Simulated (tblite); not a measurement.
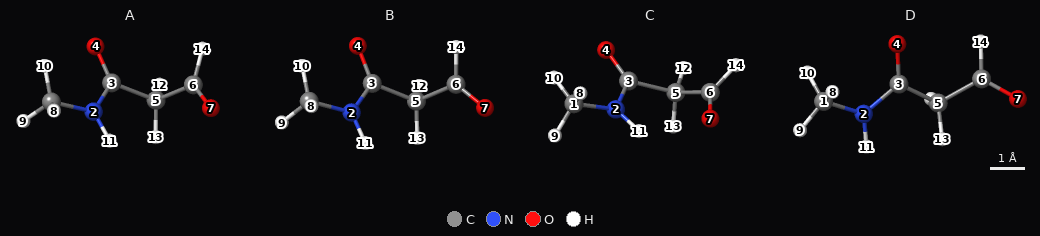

4 geometries from one relaxation of C$_{4}$H$_{7}$NO$_{2}$, in shuffled order. The picture is a ball-and-stick view, seen at a tilt.

Theory: tblite, GFN2-xTB geometry optimisation, gas phase. 

Question: Put them in the order of the run, from the start to the converged end.

Answer: D, B, A, C. They are steps 0, 72, 94, 163, at +31.4 kJ/mol, +8.16 kJ/mol, +5.66 kJ/mol relative to the last. The atom that moves furthest after the best rigid fit is O7 (1.90 Å). Largest moves by element: O 1.90 Å, H 1.39 Å, C 0.68 Å, N 0.42 Å. Some distances before and after: C3–C5 1.494 → 1.548 Å, C3–O4 1.244 → 1.208 Å, N2–C3 1.376 → 1.341 Å, C6–O7 1.233 → 1.204 Å. Bond angles that change, for instance: C6–C5–H12 108.0° → 112.2°, C3–C5–H13 110.2° → 106.4°, N2–C3–O4 122.3° → 125.5°. Groups turn about C3–C5 by about 95°, C5–C6 by about 70°, C1–N2 by about 55°. After 163 geometry steps the energy has fallen by 31.4 kJ/mol.

Time and hardware: the GFN2-xTB geometry optimisation behind this (14 atoms in its input) took 0.67 s (wall time) on one thread of Arm Neoverse V2, with a peak memory of 0.18 GiB. The host was shared, so the time is rough.
